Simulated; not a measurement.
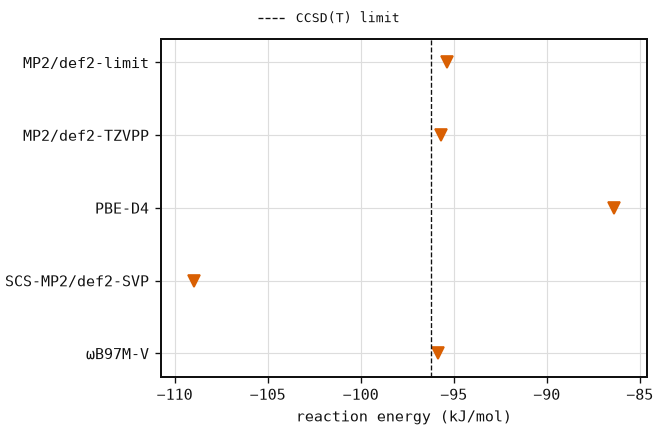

Electronic reaction energy of C₂H₈B₂ (BCBC) + BH₂OF (OBF) → B₂H₃OF (BOBF) + C₂H₇B (CBC) (SMILES in brackets) at several levels (functionals in def2-TZVPP unless a basis is named), isolated molecules at PBE0-D4 triple-zeta geometries, minima by their frequencies, no zero-point or thermal terms. The line is frozen-core CCSD(T) at the basis limit (MP2 extrapolated from triple and quadruple zeta, plus CCSD(T) less MP2 in a smaller set). The distance of MP2/def2-TZVPP and SCS-MP2/def2-SVP to the limit includes basis error.

Question: What do zero-point energy and temperature add?

Answer: Zero-point change −1.2 kJ/mol; at 298.15 K and 1 bar the CCSD(T) limit plus thermal terms gives an enthalpy of reaction of −96.6 and a free energy of −95.9 kJ/mol (harmonic PBE0-D4 modes, ideal gas).

Question: Give the values.

Answer:
```csv
level,kJ/mol,less CCSD(T) limit
MP2/def2-limit,−95.4,0.8
MP2/def2-TZVPP,−95.7,0.5
PBE-D4,−86.4,9.8
SCS-MP2/def2-SVP,−108.9,−12.8
ωB97M-V,−95.9,0.3
CCSD(T) limit,−96.2,0.0
```

Known limits of this run: one conformer of each flexible molecule.
